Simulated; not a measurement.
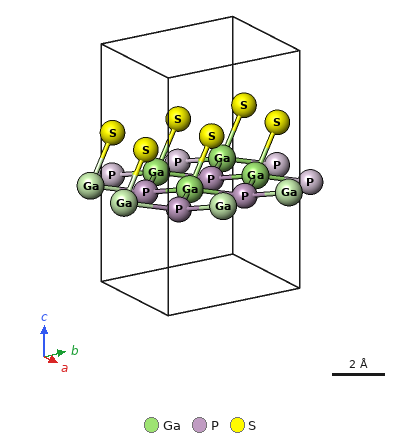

Figure 1. The input geometry (ball-and-stick view of the 2 × 2 repeat of the cell, with the vacuum cut short, seen slightly off an axis; neighbours outside the cell are drawn fainter). An atom can appear more than once, as a periodic image.

**Run report: GaPS, geometry relaxation (part 1 of 3)**

GaPS (slab, 3 atoms in the cell), computed with DFT PBE+D3(BJ), scalar-relativistic, plane waves, PAW, PAW set soft_1, spin-polarised.

The input holds or restrains some coordinates. Forces given for the steps count only the free coordinates.

### The input
```yaml
crystal:
  lattice:
    - [3.881207903, 0.0, 0.0]
    - [-1.9406039515, 3.3612246414, 0.0]
    - [0.0, 0.0, 15.8968054281]
  atoms:
    - { symbol: Ga, position: [0.3333333333, 0.6666666667, 0.2765842136] }
    - { symbol: P, position: [0.6666666667, 0.3333333333, 0.2516228822] }
    - { symbol: S, position: [0.3333333333, 1.0, 0.3958086219], spin: 2.0 }
basis:
  ecutwfc: 420
kpoints:
  mp_grid: { grid: [9, 9, 1] }
hamiltonian:
  xc: pbe
  pseudopotentials: { kind: paw, paw: { folder: soft_1 } }
  dispersion: d3bj
scf:
  occupations: { method: gaussian, width: 0.05 }
output:
  forces: true
  eigenvalues: true
  populations: true
magnetization:
  spin_polarized: true
relax:
  adjacent_minimum: "off"
  f_tol: 0.025
  max_steps: 16
  constraints: [{ sites: [0, 1] }, { sites: [2], fix: xy }]
efield:
  axis: 3
  dipole_correction: true
  ramp_width: 0.04
```

Hardware: 1 thread of Arm Neoverse V1, 24 GiB of memory available, shared host.

Command:
```bash
dft run input.yaml --threads 1 --pin off --max-ram 3072MiB --backend cpu --events-out ev --progress --plain --runs-dir out
```

### Output
```
Engine: dft, aarch64-unknown-linux-gnu
Pseudopotentials: kind: paw
Pseudopotential: Ga, paw, valence charge 13, recommended cutoff 420 eV (normal), [file]
Pseudopotential: P, paw, valence charge 5, recommended cutoff 420 eV (normal), [file]
Pseudopotential: S, paw, valence charge 6, recommended cutoff 420 eV (normal), [file]
Functional definition: PBE
  parameter kappa = 0.804
  parameter beta = 0.06672455060314922
  exchange = pbe_x(kappa = kappa, mu = beta*pi^2/3)
  correlation = pbe_c(beta = beta)
Crystal: 3 atoms, lattice volume = 207.384 Å³
Basis set: ecut = 420 eV, 4097 PW (Γ), exchange–correlation on 54×54×216 points (8 copies of the dense FFT grid, shifted against one another)
Bands: 17, of which v1, the nominal top of the filled ones, is band 12 counted from 1 (11 counted from 0)
Symmetry: 1 space group operations
k-points: 41 of 81 (time reversal used)
Non-local potential: Ga, projectors of the file, l = 0: 2, l = 1: 2, l = 2: 3, l = 3: 1
Non-local potential: P, projectors of the file, l = 0: 2, l = 1: 2, l = 2: 1
Non-local potential: S, projectors of the file, l = 0: 2, l = 1: 2, l = 2: 1
PAW form: soft (Blöchl's): semilocal exchange-correlation on the pseudo side does not see the compensation charge
PAW one-centre angular grid: Ga, 590 points (default); XC on 64 Gauss nodes
PAW one-centre angular grid: P, 110 points (default); XC on 64 Gauss nodes
PAW one-centre angular grid: S, 110 points (default); XC on 64 Gauss nodes
Initial density: superposition of atomic densities (neutral atoms: chi_scale 0, normalization atom)
Starting moments: Σ|m| = 2 μB on 1 of 3 sites
Initial wavefunctions: pseudopotential atomic-orbital guess
Functional: x = pbe(κ = 0.804, μ = 0.2195149727645171), c = pbe(β = 0.06672455060314922)
SCF iter   1: F=—  HF=-5440.306903 eV  |F-HF|=—  |Δ(HF+E_count)|=         —  Δρ=2.48e-2 (↑1.79e-2 ↓2.48e-2)  dr2=2.03e0  dr2_m=5.73e-1  M=0.000 μB ∫|m|=0.592 μB  β_m=0.30  ethr=3.10e-3  p=0.000 e·Å  D=1.03e-6 V/Å  ΔV_dip=-0.00 eV  dr2_dipole=2.84e-1  V_vac-E_F(+/−)=6.07/6.07 eV  ⟨swp⟩=10.2  Hψ=10906  notcnv=0
efield: sawtooth ramp at fractional position 0.8037 (placed from the atoms, in the widest stretch of the axis that holds none; the zero of the levels goes with the place), width 0.0400; the density the first Hamiltonian is built on has a dipole p = 0.000 e·Å; the dipole correction subtracts the counter field D = 1.03e-6 V/Å, which shifts the + side's vacuum level by -0.00 eV against the − side's; the planar-averaged density in the ramp window peaks in size at 4.1e-6 e/Å³
preconditioner: auto → none  [insulator: Δε(μ)=0.245 eV  Ē_g=13.194 eV  σ=0.050 eV  W_gap=1.00  n_scr=14 (ndim 8)  ℏωp=12.6 eV  f_vac=0.611  D(μ)=0.00/eV (n_scr^D=0)  ε∞_Penn≈1.9]
SCF iter   2: F=—  HF=-5440.727980 eV  |F-HF|=—  |Δ(HF+E_count)|=   4.21e-1  Δρ=1.82e-2 (↑1.82e-2 ↓1.07e-2)  dr2=4.81e0  dr2_m=1.82e-1  M=0.395 μB ∫|m|=0.685 μB  β_m=0.30  ethr=3.10e-3  p=-0.242 e·Å  D=-2.11e-1 V/Å  ΔV_dip=3.36 eV  dr2_dipole=1.24e0  V_vac-E_F(+/−)=6.75/3.39 eV  ⟨swp⟩=4.4  Hψ=3686  notcnv=0  defer=75  κ⁻¹=1.0e0(r=1)
preconditioner: auto → LDOS  [metal: Δε(μ)=0.027 eV  Ē_g=13.049 eV  σ=0.050 eV  W_gap=0.30  n_scr=14 (ndim 8)  ℏωp=12.6 eV  f_vac=0.619  D(μ)=2.94/eV (n_scr^D=8)]
spin=Collinear: LDOS preconditioning applied to the charge; magnetization (m = ρ↑ − ρ↓) channel mixes plain (no charge-response kernel on spin).
SCF iter   3: F=—  HF=-5440.421263 eV  |F-HF|=—  |Δ(HF+E_count)|=   3.07e-1  Δρ=1.37e-2 (↑1.18e-2 ↓1.37e-2)  dr2=4.17e-1  dr2_m=2.00e-1  M=0.000 μB ∫|m|=0.434 μB  β_m=0.30  ethr=3.10e-3  p=-0.083 e·Å  D=-7.27e-2 V/Å  ΔV_dip=1.16 eV  dr2_dipole=8.20e-3  V_vac-E_F(+/−)=6.15/5.00 eV  ⟨swp⟩=3.0  Hψ=2692  notcnv=0  defer=50  κ⁻¹=4.1e-3(r=2)
SCF iter   4: F=—  HF=-5440.444809 eV  |F-HF|=—  |Δ(HF+E_count)|=   2.35e-2  Δρ=8.21e-3 (↑8.21e-3 ↓7.24e-3)  dr2=5.32e-2  dr2_m=1.06e-1  M=0.001 μB ∫|m|=0.366 μB  β_m=0.30  ethr=1.74e-3  p=-0.127 e·Å  D=-1.10e-1 V/Å  ΔV_dip=1.76 eV  dr2_dipole=5.15e-3  V_vac-E_F(+/−)=5.81/4.05 eV  ⟨swp⟩=3.5  Hψ=2917  notcnv=0  defer=56  κ⁻¹=5.1e-4(r=3)
SCF iter   5: F=—  HF=-5440.500567 eV  |F-HF|=—  |Δ(HF+E_count)|=   5.58e-2  Δρ=5.89e-3 (↑5.56e-3 ↓5.89e-3)  dr2=9.38e-3  dr2_m=6.07e-2  M=0.000 μB ∫|m|=0.298 μB  β_m=0.30  ethr=2.22e-4  p=-0.117 e·Å  D=-1.02e-1 V/Å  ΔV_dip=1.63 eV  dr2_dipole=1.69e-3  V_vac-E_F(+/−)=5.71/4.08 eV  ⟨swp⟩=2.4  Hψ=2160  notcnv=0  defer=71  κ⁻¹=1.1e-4(r=4)
SCF iter   6: F=—  HF=-5440.534356 eV  |F-HF|=—  |Δ(HF+E_count)|=   3.38e-2  Δρ=4.28e-3 (↑4.28e-3 ↓4.27e-3)  dr2=8.41e-4  dr2_m=3.46e-2  M=0.000 μB ∫|m|=0.248 μB  β_m=0.30  ethr=3.91e-5  p=-0.131 e·Å  D=-1.14e-1 V/Å  ΔV_dip=1.82 eV  dr2_dipole=3.71e-7  V_vac-E_F(+/−)=5.67/3.85 eV  ⟨swp⟩=2.3  Hψ=2155  notcnv=0  defer=71  κ⁻¹=1.5e-5(r=5)
SCF iter   7: F=—  HF=-5440.552883 eV  |F-HF|=—  |Δ(HF+E_count)|=   1.85e-2  Δρ=3.30e-3 (↑3.22e-3 ↓3.30e-3)  dr2=3.52e-4  dr2_m=2.02e-2  M=0.000 μB ∫|m|=0.207 μB  β_m=0.30  ethr=3.50e-6  p=-0.132 e·Å  D=-1.15e-1 V/Å  ΔV_dip=1.82 eV  dr2_dipole=6.69e-5  V_vac-E_F(+/−)=5.65/3.83 eV  ⟨swp⟩=2.8  Hψ=2601  notcnv=0  defer=71
Mixer restart at iter 7: flushing history
spin-set hold released at iteration 7 (site moments contracting): the magnetisation degrees of freedom join the quasi-Newton model from the next iteration; the mixer history was flushed
SCF iter   8: F=—  HF=-5440.563684 eV  |F-HF|=—  |Δ(HF+E_count)|=   1.08e-2  Δρ=2.53e-3 (↑2.49e-3 ↓2.53e-3)  dr2=1.25e-4  dr2_m=1.19e-2  M=0.000 μB ∫|m|=0.173 μB  β_m=0.65  ethr=1.47e-6  p=-0.133 e·Å  D=-1.16e-1 V/Å  ΔV_dip=1.84 eV  dr2_dipole=1.39e-5  V_vac-E_F(+/−)=5.66/3.82 eV  ⟨swp⟩=2.0  Hψ=1952  notcnv=0  defer=71
density mixer auto → msr1: a metal under ldos (density of states about μ 0.54 of a free-electron gas's, 14 screened modes)
SCF iter   9: F=—  HF=-5440.580744 eV  |F-HF|=—  |Δ(HF+E_count)|=   1.71e-2  Δρ=4.40e-4 (↑3.51e-4 ↓4.40e-4)  dr2=1.73e-4  dr2_m=2.93e-4  M=0.000 μB ∫|m|=0.054 μB  β_m=0.82  ethr=5.20e-7  p=-0.134 e·Å  D=-1.17e-1 V/Å  ΔV_dip=1.86 eV  dr2_dipole=4.58e-5  V_vac-E_F(+/−)=5.68/3.82 eV  ⟨swp⟩=4.2  Hψ=3589  notcnv=0  defer=71
SCF iter  10: F=—  HF=-5440.581481 eV  |F-HF|=—  |Δ(HF+E_count)|=   7.37e-4  Δρ=2.81e-4 (↑2.81e-4 ↓1.83e-4)  dr2=2.81e-4  dr2_m=9.60e-5  M=0.000 μB ∫|m|=0.032 μB  β_m=0.91  ethr=5.20e-7  p=-0.136 e·Å  D=-1.19e-1 V/Å  ΔV_dip=1.89 eV  dr2_dipole=7.71e-5  V_vac-E_F(+/−)=5.70/3.81 eV  ⟨swp⟩=3.2  Hψ=3135  notcnv=0  defer=71
SCF iter  11: F=—  HF=-5440.581734 eV  |F-HF|=—  |Δ(HF+E_count)|=   2.53e-4  Δρ=1.19e-4 (↑1.19e-4 ↓1.04e-4)  dr2=7.57e-6  dr2_m=2.22e-5  M=0.000 μB ∫|m|=0.015 μB  β_m=0.96  ethr=5.20e-7  p=-0.135 e·Å  D=-1.18e-1 V/Å  ΔV_dip=1.87 eV  dr2_dipole=3.14e-7  V_vac-E_F(+/−)=5.69/3.82 eV  ⟨swp⟩=2.0  Hψ=1899  notcnv=0  defer=71
SCF iter  12: F=—  HF=-5440.581813 eV  |F-HF|=—  |Δ(HF+E_count)|=   7.91e-5  Δρ=5.54e-5 (↑4.97e-5 ↓5.54e-5)  dr2=1.29e-5  dr2_m=2.48e-6  M=0.000 μB ∫|m|=0.005 μB  β_m=0.73  ethr=3.15e-8  p=-0.135 e·Å  D=-1.18e-1 V/Å  ΔV_dip=1.87 eV  dr2_dipole=2.06e-8  V_vac-E_F(+/−)=5.69/3.82 eV  ⟨swp⟩=14.0  Hψ=9290  notcnv=0
SCF iter  13: F=—  HF=-5440.581814 eV  |F-HF|=—  |Δ(HF+E_count)|=   7.49e-7  Δρ=1.25e-5 (↑1.01e-5 ↓1.25e-5)  dr2=2.83e-7  dr2_m=1.92e-7  M=0.000 μB ∫|m|=0.001 μB  β_m=0.73  ethr=3.15e-8  p=-0.135 e·Å  D=-1.18e-1 V/Å  ΔV_dip=1.87 eV  dr2_dipole=1.89e-8  V_vac-E_F(+/−)=5.69/3.82 eV  ⟨swp⟩=8.1  Hψ=7196  notcnv=0
SCF iter  14: F=—  HF=-5440.581814 eV  |F-HF|=—  |Δ(HF+E_count)|=   3.72e-7  Δρ=5.16e-6 (↑5.16e-6 ↓4.94e-6)  dr2=1.93e-8  dr2_m=4.55e-8  M=0.000 μB ∫|m|=0.000 μB  β_m=0.80  ethr=1.18e-9  p=-0.135 e·Å  D=-1.18e-1 V/Å  ΔV_dip=1.87 eV  dr2_dipole=1.18e-10  V_vac-E_F(+/−)=5.69/3.82 eV  ⟨swp⟩=6.6  Hψ=5602  notcnv=0
SCF iter  15: F=—  HF=-5440.581815 eV  |F-HF|=—  |Δ(HF+E_count)|=   1.02e-7  Δρ=2.15e-6 (↑2.15e-6 ↓2.09e-6)  dr2=1.44e-8  dr2_m=7.44e-9  M=0.000 μB ∫|m|=0.000 μB  β_m=0.77  ethr=8.03e-11  p=-0.135 e·Å  D=-1.18e-1 V/Å  ΔV_dip=1.87 eV  dr2_dipole=1.25e-9  V_vac-E_F(+/−)=5.69/3.82 eV  ⟨swp⟩=4.0  Hψ=4290  notcnv=0
SCF iter  16: F=-5440.581815 eV  HF=-5440.581815 eV  |F-HF|=1.31e-9  |Δ(HF+E_count)|=   1.34e-8  Δρ=1.12e-6 (↑1.12e-6 ↓9.86e-7)  dr2=1.79e-9  dr2_m=1.92e-9  M=0.000 μB ∫|m|=0.000 μB  ethr=6.00e-11  p=-0.135 e·Å  D=-1.18e-1 V/Å  ΔV_dip=1.87 eV  dr2_dipole=1.69e-12  V_vac-E_F(+/−)=5.69/3.82 eV  ⟨swp⟩=3.2  Hψ=3732  notcnv=0
WARN: the starting moments were not kept: the SCF closed with an absolute magnetisation of 1.3e-4 μB, where they sum to 2 μB in size (1 site). That is at most 0.1 of that sum. Measured as dr2_m measures the in/out step, that magnetisation stands 3.7e-9 eV from none, at or under the dr2_threshold of 1.6e-5 eV: it is no larger than a step whose dr2_m would equal this threshold. The system may hold no moment; this SCF shows only that its start led to no more than that. To try another start: raise the starting moments (crystal.atoms[].spin, magnetization.per_species, magnetization.initial_magnetization, or on a non-collinear deck that types none of these the spinor_matrix: blocks that start its atoms; where the total moment is fixed, keep their sum and leave initial_magnetization as it is; typed ones take the place of any that the run laid by itself, positive ones on a crystal's lanthanoids without a Hubbard term where scf.initial_density.shell_occupations: [] is typed) or, if the notice of its spin-set hold's release reads "site moments contracting" or "site moments show no strong build", lengthen the hold (scf.mixing.spin_hold: { on: { confirm: 4 } }). Each may lead to a state that holds a moment. A second SCF, from the converged charge density, with the starting moments and any scf.initial_density.shell_occupations laid on it anew, would have followed, and was not run: the deck does not ask for one (magnetization.retry_lost_moments is false, the default). To let it run, set magnetization.retry_lost_moments: true and run the deck again, where that key's refused combinations let it; where memory then withholds it, that run's warning says so.
SCF 1 converged in 16 iterations: F = -5440.581815 eV  dr2 = 1.79e-9
  greatest PAW one-centre occupation: 0.995 electrons in one spin orbital (limit 2), on the Ga atom at site 0 (counted from 0), in its partial waves of l = 2
relax step   1: F+E_penalty+E_count = -5440.58181455 eV  Δ(F+E_penalty+E_count) = +0.000e0 eV  max|allowed force component| = 1.972e0 eV/Å  Δτ_max = 0.0000 Å  (16 SCF iters, dr2 threshold 1.56e-5 eV, accepted)
Initial density: handed on by an earlier stage of this run
Starting moments: Σ|m| = 2 μB on 1 of 3 sites; this step starts from the density that it was given
Initial wavefunctions: those handed on with the density
iter 1 solved again at ethr=4.57e-4 eV; its pass at ethr=3.10e-3 eV (dr2=1.10e-1 eV) is discarded
```
